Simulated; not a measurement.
# Cl on the Ru(0001) surface

Cl atoms on one face of a Ru(0001) slab of four planes, one for every nine atoms of the outermost plane. The atoms were relaxed with PBE. Deeper planes are drawn paler.

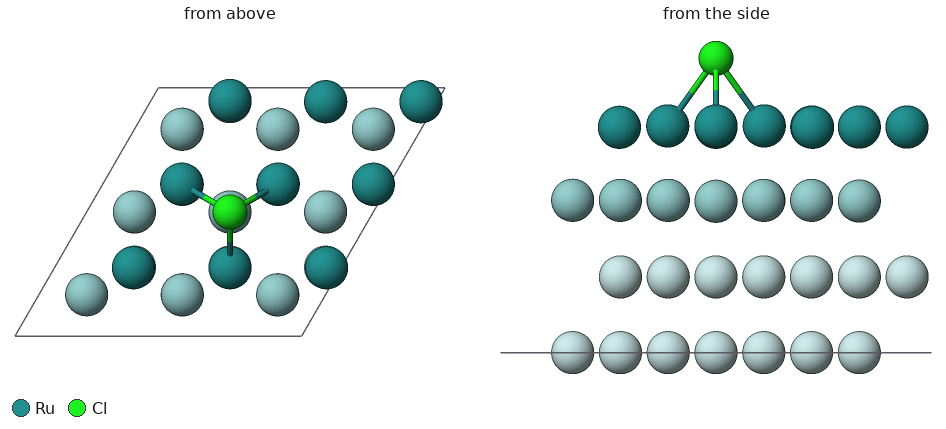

Each Cl sits in a hollow between three atoms, 1.93 Å above the outermost plane of Ru, with Cl–Ru distances of 2.47 Å. An atom of the second plane lies straight below, which makes it the hcp hollow. Whether another site would be lower in energy isn't told by this run.

Cost of the run (relaxation of atoms, PBE, Ru36Cl, 37 atoms, k-mesh 5×5×1, cutoff 420 eV): 11 min of wall time on 4 threads of Arm Neoverse V1, shared host.
